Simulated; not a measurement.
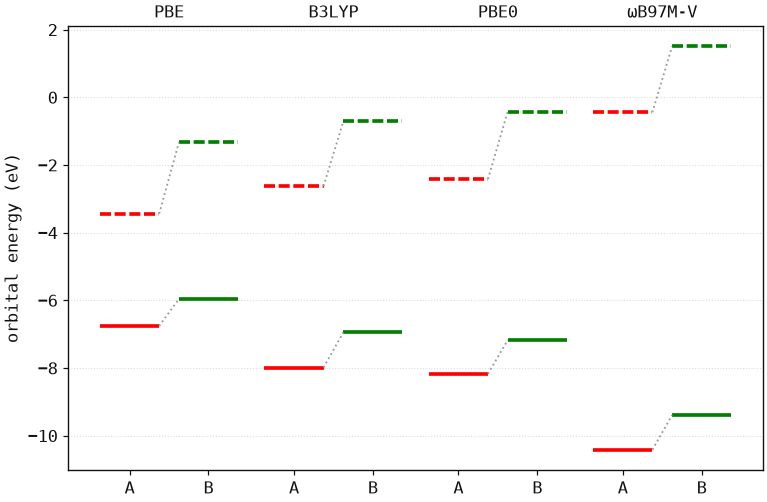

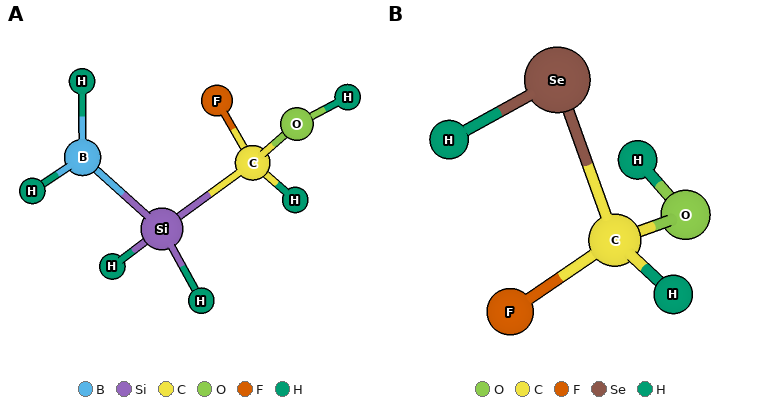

One change: A, CH₆BFOSi (SMILES B[SiH2][C@H](O)F), becomes B, CH₃FOSe (SMILES O[C@H](F)[SeH]). BSiH₄ (bound through Si) on C is replaced by SeH. HOMO (solid) and LUMO (dashed) computed in def2-TZVPP at PBE0-D4/def2-TZVP geometries, both minima by their frequencies, gas phase. Empty levels above zero depend strongly on the basis.

Question: What does the change do to HOMO and LUMO?

Answer: PBE: the HOMO rises by 0.79 eV, the LUMO rises by 2.11 eV, and the separation goes from 3.32 to 4.63 eV. B3LYP: the HOMO rises by 1.04 eV, the LUMO rises by 1.91 eV, and the separation goes from 5.36 to 6.23 eV. PBE0: the HOMO rises by 1.00 eV, the LUMO rises by 2.00 eV, and the separation goes from 5.76 to 6.75 eV. ωB97M-V: the HOMO rises by 1.02 eV, the LUMO rises by 1.95 eV, and the separation goes from 9.97 to 10.90 eV.

Question: Do the functionals agree on the effect?

Answer: They agree on the direction for both levels; the HOMO shift lies between 0.79 and 1.04 eV and the LUMO shift between 1.91 and 2.11 eV, while the separations themselves differ by up to 6.7 eV between functionals.

Caveats: one conformer of each flexible molecule.
